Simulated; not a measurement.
# Electron bands of CuCl

A single layer of CuCl with a hexagonal cell, flat, a = 3.880 Å in the plane. The bands below were calculated with the PBE functional (a plane-wave cutoff of 420 eV and 6 × 6 × 1 k-points). Dots are the computed points. Zero is the top of the valence band.

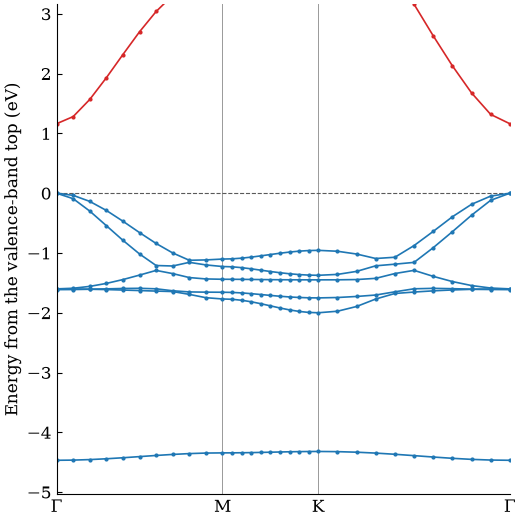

Both band edges lie at Γ on this path. The smallest gap on the path, 1.16 eV, is a vertical one to within 0.01 eV. The uppermost set of filled bands, five in number, spans 2.0 eV on these lines. A gap of 2.3 eV parts them from the next set. PBE as a rule gives too small a gap, so the measured one is probably larger.

Cost of the run (SCF and bands, PBE, CuCl, 2 atoms, k-mesh 6×6×1, cutoff 420 eV): 1.6 s of wall time on 8 threads of Arm Neoverse V1, shared host.
